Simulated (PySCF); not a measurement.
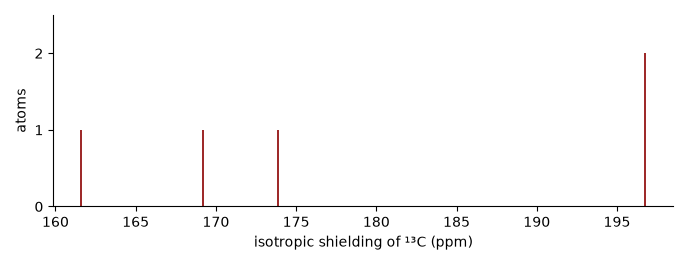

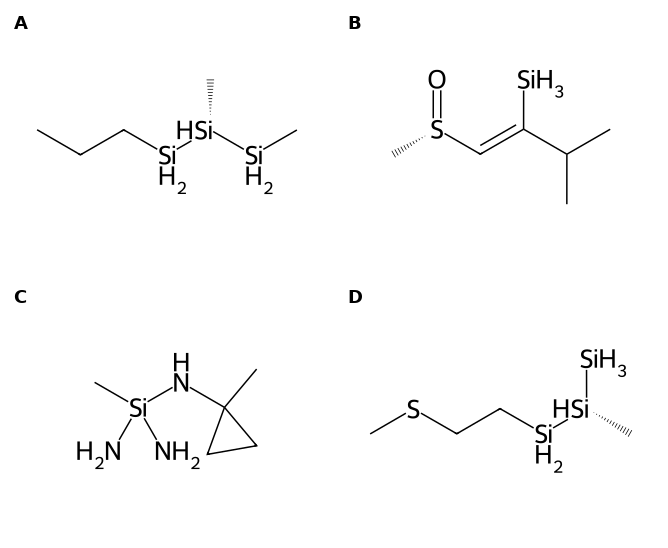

The sticks are computed shieldings of one of the molecules, for one fixed geometry (GFN2-xTB) with near-equal lines merged to their mean. Low shielding means a high chemical shift. Method: GIAO PBE0/pcSseg-1 NMR shielding, non-relativistic, gas phase (PySCF 2.14.0).

**Which molecule gives this pattern?**

A, `CCC[SiH2][Si@H](C)[SiH2]C`. Its 5 C atoms give lines at 161.6, 169.2, 173.9, 196.8 (2 atoms) ppm.

The geometry is semi-empirical. Around Si such bond lengths and angles can be off by a tenth of an ångström or more and by several degrees, and values that hang on the shape move with them.

Run times: 4 timed runs behind this (PBE0/pcSseg-1 NMR shielding; inputs of 23 to 26 atoms) took 98 s to 2.2 min of wall time each, on one thread of Arm Neoverse N1. The hosts were shared, so the times are rough.
